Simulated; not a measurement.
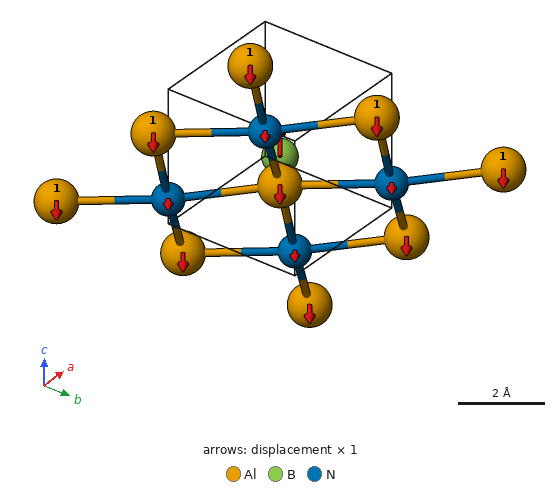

A relaxation of a crystal of AlBN (a generated structure, set up in P4mm) (coarse preliminary run). The starting structure is drawn; red arrows show the displacements (the part carried along by the change of the cell is left out), at their true length.

The picture is a ball-and-stick view of the cell of the calculation, seen from a free direction.

These are results of DFT PBE, scalar-relativistic, plane waves, PAW, not measurements. Settings: plane-wave cutoff 420 eV; k-point mesh 6 × 6 × 6; occupations gaussian; smearing width 0.1 eV; no spin polarisation; cell and atoms relaxed; force threshold 0.04 eV/Å; at most 70 steps.

Question: Atoms of which element are displaced furthest, and by how much?

Answer: Boron: up to 0.87 Å, against 0.54 Å for aluminium.

Question: What did the optimiser do to the structure, and how much energy did it gain?

Answer: Over 15 accepted moves (19 points after the start) the energy falls by 57.677 eV per cell of the calculation. Largest force component: 160 eV/Å at the start, under 0.0001 eV/Å at the end. The pressure goes from 120.22 to 0.09 GPa. The line search rejected the trial step at point 15 of the run, counted from 0. At 3 points the geometry stayed and the basis and grid were re-selected for the new cell (energy shift of 43.8 meV per cell of the calculation at most each time). The largest move relative to the cell is that of the B atom, 0.87 Å along +c. By element the largest moves are B 0.87 Å, Al 0.54 Å, N 0.33 Å. Cell: a = b 3.717 → 2.677 Å (−28.0 %), c 3.717 → 4.975 Å (+33.8 %). Volume −30.6 %. Near-neighbour distances that change, for instance: Al–B 0.800 → 2.487 Å, Al–N 2.634 → 1.893 Å, Al–B 2.917 → 2.487 Å. The space group (tolerance 0.01 Å) goes from P4mm (No. 99) to P4/mmm (No. 123).

Run time: the PBE cell relaxation behind this (3 atoms in its input) needed 1.8 min on one thread of Arm Neoverse N1, with a peak memory of 0.37 GiB. Launch command: `dft run input.yaml --threads 1 --pin off --max-ram 2560MiB --backend cpu --events-out ev --progress --plain --runs-dir out`. The host was shared, and the program was a development build.
